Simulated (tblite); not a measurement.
**Geometry relaxation of CH₅O₂Si₂ (part 1 of 2)**

The run: geometry relaxation of CH₅O₂Si₂, multiplicity 2. Method and program: GFN2-xTB geometry optimisation, gas phase (tblite 0.8.0).

It belongs to a series of runs on one base structure; here: H removed from Si.

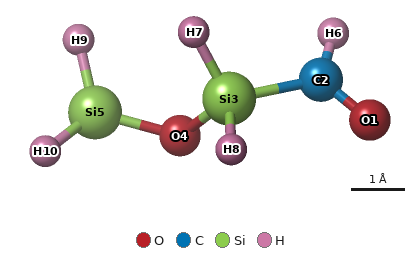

The structure as given in the input (ball-and-stick view, seen at a tilt; atoms are numbered from 1 in the order of the input).

Summary

```tsv
quantity	value
outcome	converged
total energy	−443.0788 eV
hardware	1 CPU thread, shared host
wall time	0.57 s
peak memory	0.18 GiB
```

Input file
```
{"job": {"kind": "relax", "xc": "GFN2-xTB", "basis": "xTB"}, "charge": 0, "multiplicity": 2}
O     -2.681500    -1.352900     0.818700
C     -2.044500    -0.317900     0.643900
Si    -0.455000    -0.321200    -0.325700
O      0.887700    -0.351500     0.681100
Si     2.222900     0.532700     0.221800
H     -2.435600     0.594100     1.109600
H     -0.355600     0.907900    -1.136800
H     -0.386300    -1.535600    -1.174800
H      2.085700     1.955200     0.099100
H      3.171000    -0.106000    -0.665000
```

The first line tells a small driver script what to run in tblite; the rest is the geometry in Å.

Command:
```bash
OMP_NUM_THREADS=1 python <driver script> task.json out
```

Output
```
step      E/eV     max force
  0    -442.56775    1.760
  1    -442.64926    1.331
  2    -442.72500    1.300
  3    -442.78611    1.074
  4    -442.84723    0.508
  5    -442.86290    0.458
  6    -442.87429    0.365
  7    -442.88040    0.325
  8    -442.88955    0.254
  9    -442.89597    0.253
 10    -442.90299    0.303
 11    -442.91136    0.442
 12    -442.92262    0.498
 13    -442.93575    0.397
 14    -442.94701    0.316
 15    -442.95463    0.269
 16    -442.96162    0.278
 17    -442.96916    0.281
 18    -442.97832    0.224
 19    -442.99001    0.252
 20    -442.99847    0.302
 21    -443.00281    0.237
 22    -443.00728    0.231
 23    -443.01101    0.194
 24    -443.01458    0.157
 25    -443.01933    0.166
 26    -443.02076    0.135
 27    -443.02230    0.100
 28    -443.02317    0.119
 29    -443.02438    0.114
 30    -443.02571    0.125
 31    -443.02734    0.152
 32    -443.02908    0.155
 33    -443.03093    0.141
 34    -443.03241    0.123
 35    -443.03259    0.135
 36    -443.03377    0.056
 37    -443.03408    0.046
 38    -443.03455    0.056
 39    -443.03485    0.066
 40    -443.03537    0.073
 41    -443.03588    0.067
 42    -443.03642    0.064
 43    -443.03680    0.047
 44    -443.03711    0.044
 45    -443.03749    0.062
 46    -443.03815    0.122
 47    -443.03936    0.187
 48    -443.04119    0.220
 49    -443.04361    0.176
 50    -443.04640    0.184
 51    -443.04731    0.241
 52    -443.04771    0.503
 53    -443.05008    0.083
 54    -443.05095    0.095
 55    -443.04874    0.785
 56    -443.05335    0.080
 57    -443.05441    0.093
 58    -443.03781    1.585
 59    -443.05628    0.097
 60    -443.05767    0.087
 61    -443.04714    1.404
 62    -443.06038    0.065
 63    -443.06195    0.046
 64    -443.05507    1.089
 65    -443.06372    0.036
 66    -443.06452    0.077
 67    -443.06490    0.307
 68    -443.06550    0.137
 69    -443.06570    0.107
 70    -443.06635    0.083
 71    -443.06668    0.073
 72    -443.06703    0.069
 73    -443.06761    0.039
 74    -443.06783    0.063
 75    -443.06804    0.061
 76    -443.06827    0.057
 77    -443.06849    0.068
 78    -443.06867    0.073
 79    -443.06892    0.072
 80    -443.06910    0.059
 81    -443.06932    0.053
 82    -443.06960    0.036
 83    -443.06983    0.060
 84    -443.06995    0.153
 85    -443.07016    0.045
 86    -443.07027    0.026
 87    -443.07042    0.024
 88    -443.07049    0.020
 89    -443.07056    0.019
 90    -443.07064    0.023
 91    -443.07074    0.019
 92    -443.07085    0.026
 93    -443.07093    0.023
 94    -443.07100    0.022
 95    -443.07107    0.020
 96    -443.07114    0.021
 97    -443.07123    0.026
 98    -443.07140    0.074
 99    -443.07154    0.072
100    -443.07207    0.132
101    -443.07254    0.142
102    -443.07310    0.048
103    -443.07317    0.197
104    -443.07343    0.112
105    -443.07358    0.043
106    -443.07374    0.023
107    -443.07385    0.043
108    -443.07392    0.022
109    -443.07398    0.018
110    -443.07402    0.031
111    -443.07407    0.037
112    -443.07417    0.038
113    -443.07436    0.067
114    -443.07445    0.064
115    -443.07471    0.102
116    -443.07483    0.075
117    -443.07506    0.024
118    -443.07515    0.025
119    -443.07536    0.036
120    -443.07552    0.041
121    -443.07571    0.042
122    -443.07584    0.042
123    -443.07590    0.040
124    -443.07594    0.022
125    -443.07596    0.015
126    -443.07598    0.013
127    -443.07600    0.011
128    -443.07601    0.010
129    -443.07604    0.018
130    -443.07611    0.031
131    -443.07624    0.047
132    -443.07653    0.055
133    -443.07700    0.071
134    -443.07751    0.093
135    -443.07691    0.142
136    -443.07840    0.036
137    -443.07858    0.040
138    -443.07873    0.021
139    -443.07878    0.017
140    -443.07880    0.011
141    -443.07881    0.008
```

Trajectory as extended XYZ (Å, eV, eV/Å), 46 of the 142 frames kept, from step=0 to step=141
```
10
Properties=species:S:1:pos:R:3:forces:R:3 step=0 energy=-442.56775
O    -2.6815   -1.3529    0.8187    0.3470   0.6590  -0.1950
C    -2.0445   -0.3179    0.6439   -0.8160  -1.0950   0.6250
Si   -0.4550   -0.3212   -0.3257    0.6470  -0.6140  -0.4800
O     0.8877   -0.3515    0.6811    0.2590   1.1480  -1.3090
Si    2.2229    0.5327    0.2218    0.0610  -0.8950   1.1140
H    -2.4356    0.5941    1.1096   -0.0140   0.3670   0.0540
H    -0.3556    0.9079   -1.1368   -0.0850  -0.1080   0.0880
H    -0.3863   -1.5356   -1.1748    0.0610   0.4140   0.3220
H     2.0857    1.9552    0.0991   -0.2290   0.2170  -0.0820
H     3.1710   -0.1060   -0.6650   -0.2330  -0.0930  -0.1380
10
Properties=species:S:1:pos:R:3:forces:R:3 step=3 energy=-442.78611
O    -2.6937   -1.3574    0.8160   -0.0350   0.2240   0.0340
C    -2.0521   -0.3405    0.6718    0.1070  -0.1170   0.0510
Si   -0.4358   -0.3444   -0.3510   -0.5790   0.4410   0.0210
O     0.8859   -0.2875    0.5981   -0.1030   0.0470  -0.1030
Si    2.2631    0.5055    0.2976    0.8360   0.5440   0.3970
H    -2.4352    0.6137    1.1114    0.0970  -0.1960  -0.0620
H    -0.3641    0.8973   -1.1307   -0.1870  -0.0330  -0.0710
H    -0.3794   -1.5213   -1.1609    0.0930  -0.4530  -0.2450
H     2.0702    1.9518    0.0942   -0.0350  -0.3920   0.0280
H     3.1500   -0.1126   -0.6747   -0.1950  -0.0640  -0.0500
10
Properties=species:S:1:pos:R:3:forces:R:3 step=6 energy=-442.87429
O    -2.7110   -1.3502    0.8218   -0.0670   0.0100   0.0820
C    -2.0475   -0.3521    0.6893    0.0130  -0.0010  -0.0910
Si   -0.4574   -0.3344   -0.3670    0.2890  -0.0450  -0.0690
O     0.8936   -0.2350    0.5376   -0.0050   0.0250  -0.0050
Si    2.3387    0.5193    0.3748   -0.0330  -0.0750  -0.0220
H    -2.4248    0.6060    1.1099    0.0580  -0.0360   0.0830
H    -0.3937    0.8977   -1.1424   -0.2890   0.1050  -0.1970
H    -0.3689   -1.5461   -1.1689   -0.0060  -0.0100   0.0430
H     2.0606    1.9212    0.0963    0.0810   0.0570   0.0810
H     3.1193   -0.1217   -0.6797   -0.0400  -0.0290   0.0970
10
Properties=species:S:1:pos:R:3:forces:R:3 step=9 energy=-442.89597
O    -2.7224   -1.3405    0.8353    0.0610  -0.0820  -0.0690
C    -2.0432   -0.3573    0.6798    0.0860  -0.0160   0.0160
Si   -0.4384   -0.3302   -0.3841   -0.0840   0.0170  -0.1420
O     0.9030   -0.2162    0.5257   -0.1820  -0.0260  -0.0320
Si    2.3593    0.5203    0.3966   -0.0720  -0.0120   0.0060
H    -2.4084    0.5935    1.1211    0.1160   0.1280   0.0360
H    -0.4527    0.9126   -1.1790   -0.1640  -0.1920   0.0100
H    -0.3649   -1.5626   -1.1690    0.0440   0.1310   0.0940
H     2.0728    1.9163    0.1121    0.1000   0.1400   0.0830
H     3.1039   -0.1313   -0.6666    0.0950  -0.0880  -0.0030
10
Properties=species:S:1:pos:R:3:forces:R:3 step=13 energy=-442.93575
O    -2.7103   -1.3372    0.8339    0.1110   0.0860  -0.0660
C    -2.0157   -0.3652    0.6712   -0.0350   0.0820   0.1260
Si   -0.4467   -0.3158   -0.4376   -0.3000  -0.0600   0.2530
O     0.8705   -0.1850    0.4979    0.0520   0.2440  -0.1370
Si    2.3559    0.5174    0.4195   -0.1100   0.0110  -0.1320
H    -2.3319    0.5967    1.1498    0.0780  -0.1180  -0.0110
H    -0.6150    0.8858   -1.2539    0.0720   0.0060  -0.0800
H    -0.3405   -1.5657   -1.1518    0.0720  -0.1640  -0.1790
H     2.1364    1.9467    0.1746    0.0950  -0.1630   0.0790
H     3.1063   -0.1731   -0.6318   -0.0360   0.0760   0.1460
10
Properties=species:S:1:pos:R:3:forces:R:3 step=16 energy=-442.96162
O    -2.6966   -1.3314    0.8266   -0.1560  -0.0140   0.1220
C    -1.9941   -0.3643    0.6850   -0.0030  -0.0200  -0.0270
Si   -0.4855   -0.3151   -0.4634    0.1970  -0.1050  -0.1660
O     0.8430   -0.1176    0.4414   -0.0780   0.1660  -0.0650
Si    2.3535    0.5158    0.4377   -0.0670  -0.0460  -0.0670
H    -2.2655    0.5928    1.1760   -0.1190   0.0120   0.2020
H    -0.7315    0.8554   -1.3168    0.1270  -0.0680  -0.0250
H    -0.3113   -1.5818   -1.1569   -0.0220   0.0230  -0.0650
H     2.1955    1.9489    0.2323    0.0750   0.0080   0.0340
H     3.1013   -0.1981   -0.5900    0.0450   0.0440   0.0570
10
Properties=species:S:1:pos:R:3:forces:R:3 step=19 energy=-442.99001
O    -2.7074   -1.3155    0.8426   -0.0510   0.0930   0.1380
C    -1.9708   -0.3709    0.7071   -0.1220  -0.0310  -0.0960
Si   -0.5192   -0.3338   -0.5331   -0.0690   0.1550  -0.0710
O     0.7901    0.0338    0.3307   -0.0500  -0.0160   0.0270
Si    2.3449    0.5069    0.4659   -0.0790   0.0810   0.1250
H    -2.1907    0.5798    1.2565    0.0320  -0.1990   0.0470
H    -0.8684    0.7932   -1.4162    0.1380  -0.1410  -0.0350
H    -0.2706   -1.6099   -1.1867   -0.0620   0.0260  -0.0130
H     2.2986    1.9481    0.3245    0.0830   0.1390   0.0170
H     3.1024   -0.2270   -0.5196    0.1810  -0.1080  -0.1390
10
Properties=species:S:1:pos:R:3:forces:R:3 step=22 energy=-443.00728
O    -2.7246   -1.2967    0.8727   -0.0590  -0.0890   0.0030
C    -1.9661   -0.3747    0.7134   -0.0390  -0.0310  -0.0140
Si   -0.5503   -0.3384   -0.5868   -0.1530   0.0120   0.0970
O     0.7381    0.1538    0.2459    0.2310   0.0100   0.0080
Si    2.3199    0.5091    0.4839   -0.0430  -0.0560  -0.0900
H    -2.1282    0.5447    1.3294    0.1490  -0.0510  -0.0600
H    -0.9516    0.7281   -1.5049    0.0780  -0.0130  -0.1380
H    -0.2475   -1.6254   -1.2142   -0.0950   0.1380   0.0970
H     2.3951    1.9586    0.4022    0.0180   0.0020   0.0030
H     3.1240   -0.2545   -0.4698   -0.0880   0.0780   0.0920
10
Properties=species:S:1:pos:R:3:forces:R:3 step=25 energy=-443.01933
O    -2.7388   -1.3023    0.8843   -0.0530  -0.0620  -0.0530
C    -1.9786   -0.3850    0.7090    0.0450  -0.0440   0.0800
Si   -0.5694   -0.3276   -0.5836    0.1510   0.0660  -0.0200
O     0.7388    0.1646    0.2323    0.0050  -0.0110  -0.0620
Si    2.3195    0.5135    0.4824   -0.1140   0.0330  -0.0080
H    -2.0963    0.5254    1.3375    0.0210   0.0610   0.0540
H    -0.9466    0.7127   -1.5433    0.0440   0.0060  -0.0470
H    -0.2617   -1.6086   -1.2049   -0.0610  -0.0100   0.0470
H     2.4171    1.9653    0.4150   -0.0090  -0.0570  -0.0020
H     3.1249   -0.2534   -0.4570   -0.0270   0.0180   0.0120
10
Properties=species:S:1:pos:R:3:forces:R:3 step=28 energy=-443.02317
O    -2.7504   -1.3045    0.8865    0.0700   0.0790  -0.0560
C    -1.9774   -0.3946    0.7192    0.0630   0.0350  -0.0010
Si   -0.5753   -0.3220   -0.5940   -0.0400   0.0010   0.0130
O     0.7315    0.1947    0.2030    0.0120   0.0070  -0.0180
Si    2.3090    0.5165    0.4858   -0.0360   0.0040   0.0190
H    -2.0721    0.5170    1.3592   -0.0030  -0.0890   0.0160
H    -0.9519    0.6960   -1.5777    0.0170   0.0130  -0.0060
H    -0.2686   -1.6077   -1.2027   -0.0350  -0.0450   0.0390
H     2.4405    1.9632    0.4330   -0.0290   0.0000  -0.0020
H     3.1237   -0.2540   -0.4404   -0.0200  -0.0050  -0.0040
10
Properties=species:S:1:pos:R:3:forces:R:3 step=31 energy=-443.02734
O    -2.7488   -1.2937    0.8744    0.0380  -0.0160  -0.0170
C    -1.9561   -0.3964    0.7326   -0.0360   0.0690  -0.1300
Si   -0.5886   -0.3168   -0.6124   -0.0150  -0.0360  -0.0480
O     0.7181    0.2431    0.1539    0.0030   0.0100  -0.0040
Si    2.2884    0.5196    0.4957    0.0740  -0.0380  -0.0140
H    -2.0363    0.4941    1.3972    0.0550  -0.0190   0.0730
H    -0.9733    0.6739   -1.6253    0.0070  -0.0320   0.0530
H    -0.2793   -1.6197   -1.1920   -0.0360   0.0220   0.0610
H     2.4689    1.9597    0.4625   -0.0520   0.0390   0.0060
H     3.1160   -0.2591   -0.4148   -0.0380   0.0000   0.0200
10
Properties=species:S:1:pos:R:3:forces:R:3 step=34 energy=-443.03241
O    -2.7350   -1.2829    0.8480   -0.0590  -0.0870  -0.0230
C    -1.9373   -0.3872    0.7256   -0.0930   0.0360   0.0020
Si   -0.5962   -0.3059   -0.6316    0.0570   0.0130  -0.0310
O     0.7152    0.2726    0.1117   -0.0090   0.0200   0.0110
Si    2.2767    0.5224    0.5077    0.0130   0.0160  -0.0080
H    -1.9897    0.4626    1.4400    0.0720   0.0710   0.0700
H    -0.9861    0.6575   -1.6626    0.0010   0.0070   0.0070
H    -0.3080   -1.6305   -1.1567    0.0140  -0.0570  -0.0200
H     2.4729    1.9612    0.4841   -0.0460   0.0300   0.0150
H     3.0965   -0.2651   -0.3943    0.0480  -0.0480  -0.0230
10
Properties=species:S:1:pos:R:3:forces:R:3 step=38 energy=-443.03455
O    -2.7380   -1.2835    0.8425   -0.0280   0.0480  -0.0070
C    -1.9436   -0.3830    0.7241    0.0350  -0.0250  -0.0050
Si   -0.5957   -0.3049   -0.6351   -0.0300  -0.0340   0.0020
O     0.7140    0.2824    0.1047   -0.0230   0.0000   0.0040
Si    2.2750    0.5249    0.5050    0.0470  -0.0220  -0.0170
H    -1.9745    0.4586    1.4540    0.0060  -0.0150   0.0110
H    -0.9854    0.6538   -1.6693    0.0040   0.0110  -0.0080
H    -0.3108   -1.6366   -1.1539    0.0120   0.0100   0.0080
H     2.4689    1.9634    0.4906   -0.0350   0.0340   0.0060
H     3.0990   -0.2703   -0.3908    0.0140  -0.0080   0.0060
10
Properties=species:S:1:pos:R:3:forces:R:3 step=41 energy=-443.03588
O    -2.7473   -1.2734    0.8303   -0.0350   0.0570   0.0010
C    -1.9412   -0.3809    0.7259    0.0230  -0.0330   0.0150
Si   -0.5984   -0.3071   -0.6357    0.0080   0.0140  -0.0560
O     0.7119    0.2943    0.0934    0.0120  -0.0330   0.0120
Si    2.2741    0.5269    0.4980   -0.0040  -0.0080  -0.0040
H    -1.9558    0.4458    1.4739    0.0040  -0.0240  -0.0080
H    -0.9740    0.6518   -1.6788   -0.0100  -0.0360   0.0220
H    -0.3167   -1.6445   -1.1463    0.0110   0.0390   0.0180
H     2.4532    1.9679    0.4976   -0.0100   0.0080  -0.0040
H     3.1030   -0.2762   -0.3866    0.0010   0.0150   0.0030
10
Properties=species:S:1:pos:R:3:forces:R:3 step=44 energy=-443.03711
O    -2.7615   -1.2596    0.8211   -0.0170   0.0160  -0.0220
C    -1.9369   -0.3835    0.7259   -0.0280   0.0190   0.0060
Si   -0.5969   -0.3053   -0.6383    0.0040   0.0050   0.0160
O     0.7146    0.2865    0.0966    0.0110  -0.0270  -0.0010
Si    2.2779    0.5288    0.4919   -0.0240   0.0230   0.0190
H    -1.9411    0.4350    1.4816    0.0320   0.0010   0.0160
H    -0.9699    0.6527   -1.6815   -0.0130  -0.0270   0.0130
H    -0.3187   -1.6446   -1.1368    0.0240  -0.0120  -0.0280
H     2.4339    1.9744    0.4984    0.0120  -0.0380  -0.0180
H     3.1075   -0.2798   -0.3872   -0.0010   0.0410  -0.0010
10
Properties=species:S:1:pos:R:3:forces:R:3 step=47 energy=-443.03936
O    -2.7942   -1.2274    0.8036    0.0380   0.0550  -0.0180
C    -1.9339   -0.3833    0.7292   -0.0230   0.0440  -0.0470
Si   -0.6001   -0.3050   -0.6464   -0.0190  -0.1320   0.1310
O     0.7133    0.2790    0.0926   -0.0140   0.0070  -0.0260
Si    2.2728    0.5360    0.4861    0.0180  -0.0850   0.0400
H    -1.8969    0.4140    1.5081    0.0190  -0.0410   0.0120
H    -0.9855    0.6351   -1.6951   -0.0100   0.0360  -0.0310
H    -0.3075   -1.6465   -1.1345    0.0040   0.0040  -0.0350
H     2.4230    1.9774    0.5067    0.0170   0.0420  -0.0330
H     3.1180   -0.2745   -0.3784   -0.0290   0.0700   0.0060
10
Properties=species:S:1:pos:R:3:forces:R:3 step=50 energy=-443.04640
O    -2.8731   -1.1273    0.7540    0.1040   0.1520   0.0040
C    -1.9318   -0.3680    0.7326   -0.0600  -0.0900   0.0360
Si   -0.6073   -0.3288   -0.6478    0.0020  -0.0590   0.0140
O     0.7108    0.2597    0.0790    0.0180   0.0300   0.0120
Si    2.2600    0.5431    0.4837   -0.0070  -0.1010   0.0700
H    -1.7971    0.3505    1.5784   -0.0260  -0.0780  -0.0640
H    -1.0071    0.5919   -1.7113    0.0120   0.0260  -0.0170
H    -0.2749   -1.6583   -1.1441   -0.0580  -0.0240   0.0000
H     2.3886    1.9821    0.5110    0.0200   0.1310  -0.0170
H     3.1407   -0.2404   -0.3638   -0.0050   0.0130  -0.0390
10
Properties=species:S:1:pos:R:3:forces:R:3 step=53 energy=-443.05008
O    -2.8938   -1.0899    0.7351   -0.0130   0.0410  -0.0210
C    -1.9283   -0.3644    0.7326   -0.0060  -0.0540   0.0570
Si   -0.6044   -0.3365   -0.6461    0.0040   0.0410  -0.0560
O     0.7159    0.2544    0.0719   -0.0010   0.0020   0.0410
Si    2.2598    0.5418    0.4931   -0.0040   0.0260   0.0290
H    -1.7721    0.3203    1.5996    0.0110  -0.0120  -0.0370
H    -0.9963    0.5860   -1.7150    0.0120  -0.0140   0.0210
H    -0.2802   -1.6671   -1.1384   -0.0490  -0.0670  -0.0090
H     2.3671    1.9881    0.5053    0.0330   0.0360   0.0030
H     3.1411   -0.2281   -0.3663    0.0140   0.0020  -0.0280
10
Properties=species:S:1:pos:R:3:forces:R:3 step=56 energy=-443.05335
O    -2.9265   -1.0398    0.7132   -0.0100   0.0100  -0.0300
C    -1.9257   -0.3654    0.7344    0.0130  -0.0120  -0.0140
Si   -0.6008   -0.3410   -0.6479   -0.0220  -0.0440  -0.0050
O     0.7217    0.2375    0.0745   -0.0440  -0.0030   0.0420
Si    2.2593    0.5465    0.5003    0.0560   0.0490  -0.0290
H    -1.7370    0.2825    1.6210    0.0220   0.0050   0.0080
H    -0.9879    0.5766   -1.7196    0.0060   0.0090   0.0060
H    -0.2856   -1.6781   -1.1334   -0.0510  -0.0400  -0.0090
H     2.3449    1.9969    0.4989    0.0400  -0.0030   0.0140
H     3.1464   -0.2110   -0.3697   -0.0100   0.0300   0.0160
10
Properties=species:S:1:pos:R:3:forces:R:3 step=60 energy=-443.05767
O    -2.9612   -0.9798    0.6861    0.0150   0.0210  -0.0240
C    -1.9244   -0.3634    0.7334   -0.0030  -0.0090  -0.0140
Si   -0.5977   -0.3521   -0.6465   -0.0170  -0.0580  -0.0020
O     0.7247    0.2122    0.0880   -0.0500  -0.0110   0.0320
Si    2.2583    0.5560    0.4997    0.0630   0.0520  -0.0310
H    -1.6987    0.2374    1.6444    0.0070  -0.0050   0.0110
H    -0.9724    0.5674   -1.7203    0.0050   0.0100   0.0000
H    -0.2961   -1.6940   -1.1304   -0.0430  -0.0210  -0.0030
H     2.3217    2.0079    0.4908    0.0360  -0.0080   0.0150
H     3.1547   -0.1869   -0.3735   -0.0110   0.0270   0.0150
10
Properties=species:S:1:pos:R:3:forces:R:3 step=63 energy=-443.06195
O    -2.9891   -0.9258    0.6607    0.0240   0.0290  -0.0190
C    -1.9245   -0.3611    0.7305   -0.0200  -0.0200  -0.0030
Si   -0.5933   -0.3649   -0.6428   -0.0080  -0.0310  -0.0020
O     0.7269    0.1823    0.1104   -0.0190  -0.0140   0.0160
Si    2.2584    0.5679    0.4951    0.0330   0.0290  -0.0120
H    -1.6706    0.1958    1.6615   -0.0080  -0.0020   0.0190
H    -0.9483    0.5633   -1.7158    0.0030   0.0020  -0.0060
H    -0.3140   -1.7114   -1.1275   -0.0220  -0.0110  -0.0010
H     2.3012    2.0198    0.4800    0.0230   0.0030   0.0100
H     3.1622   -0.1612   -0.3802   -0.0040   0.0160  -0.0010
10
Properties=species:S:1:pos:R:3:forces:R:3 step=66 energy=-443.06452
O    -3.0115   -0.8788    0.6380    0.0590   0.0480  -0.0100
C    -1.9253   -0.3591    0.7276   -0.0520  -0.0380   0.0040
Si   -0.5879   -0.3767   -0.6381   -0.0050  -0.0070   0.0010
O     0.7304    0.1525    0.1329    0.0100  -0.0150   0.0010
Si    2.2586    0.5783    0.4921    0.0080   0.0120  -0.0070
H    -1.6511    0.1600    1.6747   -0.0250  -0.0040   0.0210
H    -0.9223    0.5615   -1.7088    0.0000  -0.0060  -0.0110
H    -0.3325   -1.7274   -1.1251    0.0000   0.0000   0.0020
H     2.2829    2.0305    0.4675    0.0070   0.0040   0.0080
H     3.1676   -0.1361   -0.3890   -0.0010   0.0060  -0.0100
```

Hardware: one thread of Arm Neoverse V2. The machine was shared with other jobs.
